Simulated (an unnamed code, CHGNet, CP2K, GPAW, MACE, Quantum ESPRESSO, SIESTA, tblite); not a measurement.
# Running random packing of Na45P55 (at. %) (65 atoms) with SIESTA

Aim: run random packing of Na45P55 (at. %) (65 atoms) in SIESTA and see how near its forces come to a plane-wave reference.

Program: SIESTA 5.4.2. Level of theory: the method is named at each step. Results are calculated unless marked as measured.

## (1) Set-up

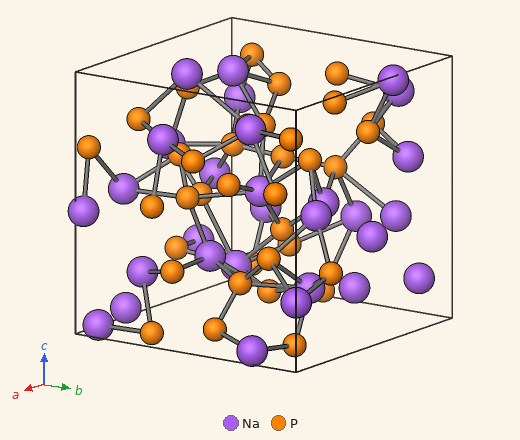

Start, viewed from a free direction; sodium purple, phosphorus orange. Bonds to atoms that aren't drawn are left out. Some periodic images of atoms are drawn too.

The cell holds 65 atoms: 29 Na and 36 P. Cell: a = 11.120 Å, b = 11.120 Å, c = 11.120 Å, α = 90.0°, β = 90.0°, γ = 90.0°. 65 atoms (29 Na, 36 P) packed at random in a cube at 2.15 g/cm³ and pushed apart as soft spheres; a start for melting by ab initio MD, not an equilibrated structure. Then every atom was moved at random, 0.05 Å r.m.s. a Cartesian component.

The yardstick, on the same geometry:

```
method                 : Kohn-Sham DFT, PBE, SSSP efficiency 1.3.0 pseudopotentials, plane waves (Quantum ESPRESSO 7.5); sssp-pbe-1.3.0-efficiency, cutoffs 45/360 Ry, Γ point
r.m.s. force component : 0.7847 eV/Å
longest force          : 2.947 eV/Å
pressure               : 3.152 GPa
time                   : 2.7 min on 4 MPI ranks of Arm Neoverse V1, shared host
CPU time               : 11 min
```

## (2) PBE, DZP, shift 0.01 Ry, mesh 500 Ry

Method: Kohn-Sham DFT, PBE, PseudoDojo 0.4.1 norm-conserving pseudopotentials (converted to PSML), numerical atomic orbitals (DZP), diagonalisation.

The .psml files are PseudoDojo norm-conserving potentials that we converted to this format, checked against plane waves on the same files for H, C, O, Si, Ge and Ca alone.

input.fdf

```
SystemLabel cell
NumberOfAtoms 65
NumberOfSpecies 2
%block ChemicalSpeciesLabel
  1 11 Na
  2 15 P
%endblock ChemicalSpeciesLabel
LatticeConstant 1.0 Ang
%block LatticeVectors
  11.11950 0.00000 0.00000
  0.00000 11.11950 0.00000
  0.00000 0.00000 11.11950
%endblock LatticeVectors
PAO.BasisSize DZP
PAO.EnergyShift 0.01 Ry
XC.Functional GGA
XC.Authors PBE
MeshCutoff 500 Ry
%block kgrid_Monkhorst_Pack
  1 0 0 0.0
  0 1 0 0.0
  0 0 1 0.0
%endblock kgrid_Monkhorst_Pack
SolutionMethod diagon
OccupationFunction FD
ElectronicTemperature 580 K
SCF.Mixer.Method Pulay
SCF.Mixer.Weight 0.05
SCF.Mixer.History 8
SCF.Mix Hamiltonian
MaxSCFIterations 300
SCF.DM.Tolerance 1e-04
SCF.H.Tolerance 1.0e-3 eV
WriteForces T
Write.HirshfeldPop T
Write.VoronoiPop T
Write.DM F
Write.H F
XML.Write F
AtomicCoordinatesFormat Fractional
%block AtomicCoordinatesAndAtomicSpecies
  0.96906 0.77913 0.04266 1
  0.43205 0.02577 0.61207 1
  0.94372 0.06404 0.03190 1
  0.21000 0.99836 0.19498 1
  0.55331 0.74467 0.19161 1
  0.72098 0.30797 0.97953 1
  0.88706 0.31675 0.76432 1
  0.41064 0.31145 0.18423 1
  0.10424 0.81824 0.38423 1
  0.12942 0.12751 0.74139 1
  0.19847 0.06438 0.45646 1
  0.81160 0.17016 0.22307 1
  0.36733 0.89733 0.37189 1
  0.47864 0.34497 0.94716 1
  0.72024 0.02050 0.49861 1
  0.03969 0.18165 0.31123 1
  0.96241 0.00999 0.46180 1
  0.32168 0.96007 0.96869 1
  0.36469 0.67531 0.46691 1
  0.59276 0.80266 0.48413 1
  0.02725 0.58369 0.33366 1
  0.52565 0.50157 0.52012 1
  0.13162 0.89288 0.62761 1
  0.30817 0.77484 0.14613 1
  0.90357 0.93248 0.23611 1
  0.84641 0.68478 0.84761 1
  0.13082 0.84981 0.87191 1
  0.70230 0.01762 0.04071 1
  0.64071 0.35623 0.27545 1
  0.49710 0.81905 0.89907 2
  0.21104 0.24158 0.93765 2
  0.46091 0.07671 0.22810 2
  0.49484 0.70516 0.66194 2
  0.69809 0.29491 0.50096 2
  0.66373 0.54327 0.80537 2
  0.90516 0.90970 0.85656 2
  0.75495 0.11255 0.78570 2
  0.70632 0.78551 0.01155 2
  0.96774 0.32444 0.52666 2
  0.43258 0.10699 0.83941 2
  0.30555 0.22107 0.61219 2
  0.77029 0.71342 0.34410 2
  0.26781 0.40511 0.86169 2
  0.17931 0.21896 0.12940 2
  0.74419 0.51309 0.59038 2
  0.91819 0.38081 0.27642 2
  0.44397 0.45939 0.74962 2
  0.33310 0.85436 0.75838 2
  0.46251 0.18653 0.45015 2
  0.26210 0.41676 0.58566 2
  0.74019 0.56272 0.22225 2
  0.67134 0.92521 0.29838 2
  0.36656 0.48821 0.33972 2
  0.12232 0.50045 0.05756 2
  0.93160 0.01226 0.70023 2
  0.59414 0.18410 0.62840 2
[... 5 atom lines left out ...]
  0.89963 0.56093 0.07844 2
  0.48798 0.51561 0.13212 2
  0.15473 0.57954 0.54617 2
  0.20507 0.40721 0.23649 2
%endblock AtomicCoordinatesAndAtomicSpecies
```

Launch:

```sh
$ OMP_NUM_THREADS=1 mpirun -np 2 siesta < input.fdf > output.txt
```

What it wrote:

```text
Version         : 5.4.2
reinit: System Name:
reinit: System Label: cell
initatom: Reading input for the pseudopotentials and atomic orbitals ----------
Species number:   1 Atomic number:   11 Label: Na
Species number:   2 Atomic number:   15 Label: P
Ground state valence configuration (from tables):   3s01  3p00  3d00  4f00
Ground state valence configuration (from tables):   3s02  3p03  3d00  4f00
---- Processing specs for species: Na
GGA--PBE XC_GGA_X_PBE--XC_GGA_C_PBE pb
Semicore shell(s) with  8 electrons included in the valence for Na
---- Processing specs for species: P
GGA--PBE XC_GGA_X_PBE--XC_GGA_C_PBE pb
Semicore shell(s): 2s 2p
Fallback to non-perturbative polarization scheme for Na
Please see the manual if this is not desired in principle
Na pseudopotential only contains V_ls up to l=1 -- lmxkb reset.
P pseudopotential only contains V_ls up to l=2 -- lmxkb reset.
Using PAO.SplitTailNorm
%block ChemicalSpeciesLabel
    1   11 Na                      # Species index, atomic number, species label
    2   15 P                       # Species index, atomic number, species label
%endblock ChemicalSpeciesLabel
%block PAO.Basis                 # Define Basis set
Na                    4                    # Species label, number of l-shells
 n=2   0   1                         # n, l, Nzeta
   2.609
   1.000
 n=3   0   2                         # n, l, Nzeta
   8.808      6.635
   1.000      1.000
 n=2   1   1                         # n, l, Nzeta
   3.003
   1.000
 n=3   1   1                         # n, l, Nzeta
   8.808
   1.000
P                     2                    # Species label, number of l-shells
 n=3   0   2                         # n, l, Nzeta
   4.859      3.414
   1.000      1.000
 n=3   1   2 P   1                   # n, l, Nzeta, Polarization, NzetaPol
   6.081      4.321
   1.000      1.000
%endblock PAO.Basis
coor:   Atomic-coordinates input format  =     Fractional
siesta: System type = bulk
initatomlists: Number of atoms, orbitals, and projectors:     65   729   880
siesta: ******************** Simulation parameters ****************************
Total number of electrons:   441.000000
Total ionic charge:   441.000000
 Kpoints in:            1 . Kpoints trimmed:            1
siesta: k-grid: Number of k-points = 1
siesta: k-points from Monkhorst-Pack grid
siesta: k-cutoff (effective) =     5.560 Ang
siesta: k-point supercell and displacements
siesta: k-grid:     1     0     0      0.000
siesta: k-grid:     0     1     0      0.000
siesta: k-grid:     0     0     1      0.000
                     ====================================
                        Single-point calculation
                     ====================================
outcell: Unit cell vectors (Ang):
       11.119500    0.000000    0.000000
        0.000000   11.119500    0.000000
        0.000000    0.000000   11.119500
outcell: Cell vector modules (Ang)   :   11.119500   11.119500   11.119500
outcell: Cell angles (23,13,12) (deg):     90.0000     90.0000     90.0000
outcell: Cell volume (Ang**3)        :   1374.8515
Gamma-point calculation with multiply-connected orbital pairs
Gamma-point calculation with multiply-connected orbital pairs
Folding of H and S implicitly performed
Folding of H and S implicitly performed
new_DM -- step:     1
Initializing Density Matrix...
Attempting to read DM from file... Failed...
DM filled with atomic data:
InitMesh: MESH = 150 x 150 x 150 = 3375000
InitMesh: Mesh cutoff (required, used) =   500.000   502.937 Ry
stepf: Fermi-Dirac step function
        iscf     Eharris(eV)        E_KS(eV)     FreeEng(eV)     dDmax    Ef(eV) dHmax(eV)
   scf:    1   -42696.663485   -42783.654736   -42783.960567  0.857440 -4.280578  9.760186
   scf:    2   -42801.029353   -42793.963125   -42794.293196  0.154501 -4.241947  7.024761
   scf:    3   -42802.724690   -42799.700222   -42800.076794  0.190785 -4.197444  4.213784
   scf:    4   -42802.390923   -42801.306295   -42801.698416  0.055744 -4.178841  3.262634
   scf:    5   -42802.441462   -42801.969317   -42802.369190  0.046592 -4.168844  2.551139
   scf:    6   -42802.629948   -42802.375659   -42802.777562  0.037892 -4.167175  1.653038
[...]
scf:   20   -42802.774509   -42802.774502   -42803.183529  0.000063 -4.204385  0.001695
   scf:   21   -42802.774517   -42802.774509   -42803.183530  0.000059 -4.204432  0.001201
   scf:   22   -42802.774522   -42802.774516   -42803.183531  0.000060 -4.204457  0.000931
SCF Convergence by DM+H criterion
max |DM_out - DM_in|         :     0.0000600973
max |H_out - H_in|      (eV) :     0.0009311074
SCF cycle converged after 22 iterations
Using DM_out to compute the final energy and forces
siesta: E_KS(eV) =           -42802.7745
siesta: E_KS - E_eggbox =    -42802.7745
siesta: Atomic forces (eV/Ang):
     1    0.560973   -0.210044    0.784408
     2    0.032927   -1.792178    0.581296
     3    1.150241    0.667813   -0.722271
     4   -0.233276   -0.000615   -0.187226
     5    0.026853   -0.168769   -0.218571
     6   -0.298633    0.516811   -0.388501
[...]
63    0.120777    1.176923    0.995700
    64   -0.565561   -0.054554    1.015222
    65   -1.153030    0.355994   -0.191462
----------------------------------------
   Tot    0.029786    0.034596    0.036207
----------------------------------------
   Max    2.767116
   Res    0.793440    sqrt( Sum f_i^2 / 3N )
----------------------------------------
   Max    2.767116    constrained
Stress tensor Voigt[x,y,z,yz,xz,xy] (kbar):      -29.81      -41.02      -30.33        5.88        3.75       -6.19
(Free)E + p*V (eV/cell)   -42774.2485
Target enthalpy (eV/cell)   -42803.1835
siesta: Program's energy decomposition (eV):
siesta: Ebs     =    -10296.482089
siesta: Eions   =     56199.173504
siesta: Ena     =      6796.175614
siesta: Ekin    =     24370.363100
siesta: Enl     =    -10644.924135
siesta: DEna    =       277.119201
siesta: DUscf   =         8.937738
siesta: Ex      =     -6903.890130
siesta: Ec      =      -507.382401
siesta: Exc     =     -7411.272530
siesta: Eharris =    -42802.774522
siesta: Etot    =    -42802.774516
siesta: FreeEng =    -42803.183531
siesta: Final energy (eV):
siesta:  Band Struct. =  -10296.482089
siesta:       Kinetic =   24370.363100
siesta:       Hartree =   17085.507608
siesta:         Exch. =   -6903.890130
siesta:         Corr. =    -507.382401
siesta:   Exch.-corr. =   -7411.272530
siesta:  Ion-electron =  -59645.222876
siesta:       Ion-ion =  -17202.149817
siesta:         Total =  -42802.774516
siesta:         Fermi =      -4.204457
siesta: Stress tensor (static) (eV/Ang**3):
siesta:    -0.018606   -0.003864    0.002343
siesta:    -0.003864   -0.025600    0.003673
siesta:     0.002343    0.003673   -0.018932
siesta: Cell volume =       1374.851455 Ang**3
siesta: Pressure (static):
siesta:                Solid            Molecule  Units
siesta:           0.00022922          0.00040860  Ry/Bohr**3
siesta:           0.02104594          0.03751568  eV/Ang**3
siesta:          33.71931317         60.10675261  kBar
    Orbital volume contribution        =          57.388565 eV
    (Free)E + p_basis*V_orbitals       =      -42745.794967 eV
    (Free)Eharris+ p_basis*V_orbitals  =      -42745.794973 eV
Hirshfeld Atomic Populations:
Atom #   charge [q] valence [e]  Species
     1     0.086190    8.913810  Na
     2     0.099763    8.900237  Na
     3     0.073724    8.926276  Na
     4     0.053330    8.946670  Na
     5     0.090737    8.909263  Na
     6     0.122658    8.877342  Na
[...]
30     0.000899    4.999101  P
    31    -0.031964    5.031964  P
    32    -0.172731    5.172731  P
    33    -0.117751    5.117751  P
    34    -0.043647    5.043647  P
    35    -0.053550    5.053550  P
[...]
--------------------
 Total     0.000008
Voronoi Atomic Populations:
Atom #   charge [q] valence [e]  Species
[...]
27     0.082675    8.917325  Na
    28     0.118711    8.881289  Na
    29     0.123541    8.876459  Na
[...]
63    -0.191730    5.191730  P
    64    -0.063772    5.063772  P
    65    -0.019919    5.019919  P
--------------------
 Total     0.000008
```

Hardware: 2 MPI ranks of Arm Neoverse V1, shared host.

Banners, paths, timers and routine set-up lines are dropped from the logs unmarked, and long logs keep their key lines alone; longer cuts are marked.

Numbers from this run, and their distance from the reference:

```yaml
r_m_s_force_component: 0.7934 eV/Å
r_m_s_difference_of_force_components: 90.04 meV/Å
longest_difference_of_force_vectors: 404.2 meV/Å
force_difference_over_r_m_s_force: 11.47 %
slope_of_forces_against_the_reference_s: 1.005
correlation_of_force_components: 0.9936
pressure: 3.372 GPa
pressure_difference: 0.2196 GPa
```

Length of the force difference by element (eV/Å):

```tsv
element	atoms	mean	most
Na	29	0.084	0.19
P	36	0.17	0.40
```

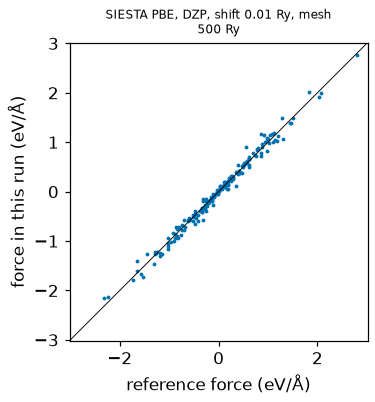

Force components against those of the reference; the line marks equality.

A closer look about Na17, picked at random: 9 atoms, nearest first, numbered in the order of the input, with positions taken from that point.

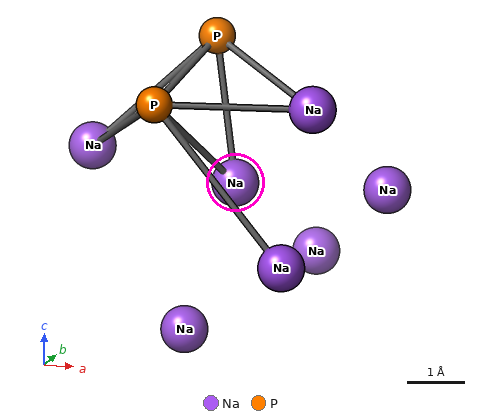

The atoms of the table, within 2.9 Å (arrows a, b, c point along x, y, z); some may hide others; the central atom is ringed.

```tsv
atom	x	y	z	distance (Å)	Hirshfeld charge (e)	Fx	Fy	Fz (eV/Å)
Na17	0.00	0.00	0.00	0.00	0.08	-0.95	0.24	0.50
P55	-0.34	0.03	2.65	2.67	-0.06	-1.27	1.17	-0.60
Na16	0.86	1.91	-1.67	2.68	0.07	0.28	0.97	0.22
Na11	2.62	0.60	-0.06	2.69	0.08	0.84	1.17	0.05
Na15	-2.69	0.12	0.41	2.73	0.12	0.09	0.59	1.08
Na25	-0.65	-0.86	-2.51	2.73	0.05	-0.19	-1.26	0.01
Na9	1.58	-2.13	-0.86	2.79	0.06	-0.30	-1.03	-0.16
P59	-0.82	-2.03	1.89	2.89	-0.05	0.05	0.12	-0.56
Na23	1.88	-1.30	1.84	2.94	0.10	0.66	-0.32	-0.17
```

Forces lie 11 % from the reference's.

## (3) revPBE, PBE potentials, DZP, shift 0.01 Ry, mesh 500 Ry

Method: Kohn-Sham DFT, revPBE, PseudoDojo 0.4.1 norm-conserving pseudopotentials (converted to PSML), numerical atomic orbitals (DZP), diagonalisation.

input.fdf: that of step 2 with these lines changed.

```diff
@@ -16,3 +16,3 @@
 XC.Functional GGA
-XC.Authors PBE
+XC.Authors revPBE
 MeshCutoff 500 Ry
```

What it wrote:

```text
Version         : 5.4.2
reinit: System Name:
reinit: System Label: cell
initatom: Reading input for the pseudopotentials and atomic orbitals ----------
Species number:   1 Atomic number:   11 Label: Na
Species number:   2 Atomic number:   15 Label: P
Ground state valence configuration (from tables):   3s01  3p00  3d00  4f00
[... lines left out ...]
        iscf     Eharris(eV)        E_KS(eV)     FreeEng(eV)     dDmax    Ef(eV) dHmax(eV)
[... lines left out ...]
SCF Convergence by DM+H criterion
[... lines left out ...]
SCF cycle converged after 24 iterations
[... lines left out ...]
   Max    2.848982
[... lines left out ...]
   Max    2.848982    constrained
Stress tensor Voigt[x,y,z,yz,xz,xy] (kbar):      -40.34      -51.90      -40.98        5.97        3.69       -6.25
[... lines left out ...]
siesta: FreeEng =    -42832.876058
[... lines left out ...]
siesta:         Fermi =      -4.142508
[... lines left out ...]
siesta:           0.02771687          0.04452965  eV/Ang**3
siesta:          44.40731844         71.34435940  kBar
    Orbital volume contribution        =          58.303771 eV
    (Free)E + p_basis*V_orbitals       =      -42774.572288 eV
    (Free)Eharris+ p_basis*V_orbitals  =      -42774.572289 eV
Hirshfeld Atomic Populations:
Atom #   charge [q] valence [e]  Species
     1     0.086638    8.913362  Na
     2     0.099333    8.900667  Na
     3     0.074592    8.925408  Na
[...]
30     0.002648    4.997352  P
    31    -0.031481    5.031481  P
    32    -0.176380    5.176380  P
[...]
--------------------
 Total     0.000004
Voronoi Atomic Populations:
Atom #   charge [q] valence [e]  Species
[...]
28     0.121513    8.878487  Na
    29     0.126390    8.873610  Na
[...]
64    -0.065007    5.065007  P
    65    -0.018003    5.018003  P
--------------------
 Total     0.000004
```

Numbers from this run, and their distance from the reference:

* r.m.s. force component: 0.8152 eV/Å
* r.m.s. difference of force components: 86.16 meV/Å
* longest difference of force vectors: 344.8 meV/Å
* force difference over r.m.s. force: 10.98 %
* slope of forces against the reference's: 1.034
* correlation of force components: 0.9949
* pressure: 4.441 GPa
* pressure difference: 1.288 GPa

Against the first run (11 %), the force difference from the reference is 11 %; the model has changed, so this is no error of the program alone.

[end of part 1 of 2]

[Also dropped from logs without a mark: logging warnings of Python, and SIESTA's first energy breakdown and zero terms.]

[Logs are printed without paths, hosts, clocks, repeated set-up lines and the standing remarks that a program may print on its own settings, such as how far it seeks lower states.]

[Hosts, paths, dates, database ids (printed as entryN), source tags and the programs' standing remarks are cut or masked in the printed files.]
